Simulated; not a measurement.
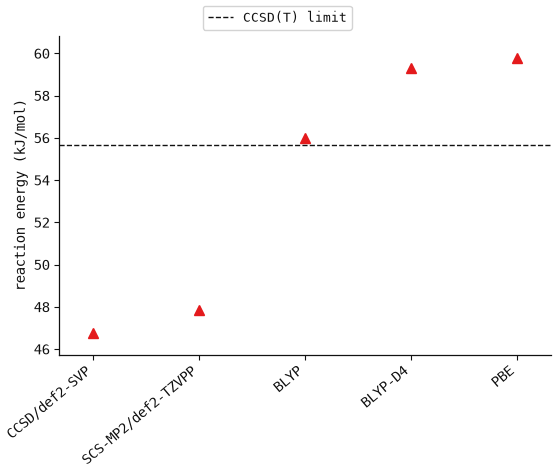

Electronic reaction energy of C₂H₇AlBF (CC(F)[BH][AlH2]) + BNH₄ (BN) → C₂H₇BFN (BNC(C)F) + AlBH₄ ([BH2][AlH2]) (SMILES in brackets) at several levels (functionals in def2-TZVPP unless a basis is named), isolated molecules at PBE0-D4 triple-zeta geometries, minima by their frequencies, no zero-point or thermal terms. The line is frozen-core CCSD(T) at the basis limit (MP2 extrapolated from triple and quadruple zeta, plus CCSD(T) less MP2 in a smaller set). No dispersion term is added to BLYP and PBE. The distance of CCSD/def2-SVP and SCS-MP2/def2-TZVPP to the limit includes basis error. The limit lies 4.4 kJ/mol from CCSD(T)/def2-TZVPP, so the line itself is uncertain by a part of that.

### Which level comes closest to the line (CCSD(T) limit), and which misses most?

Closest BLYP (56.0 kJ/mol), against 55.7 kJ/mol; farthest CCSD/def2-SVP (46.8 kJ/mol).

### Give the values.

```
             level  kJ/mol  less CCSD(T) limit
     CCSD/def2-SVP    46.8                −8.9
SCS-MP2/def2-TZVPP    47.9                −7.8
              BLYP    56.0                 0.4
           BLYP-D4    59.3                 3.6
               PBE    59.8                 4.1
     CCSD(T) limit    55.7                 0.0
```

Known limits of this run: one conformer of each flexible molecule.
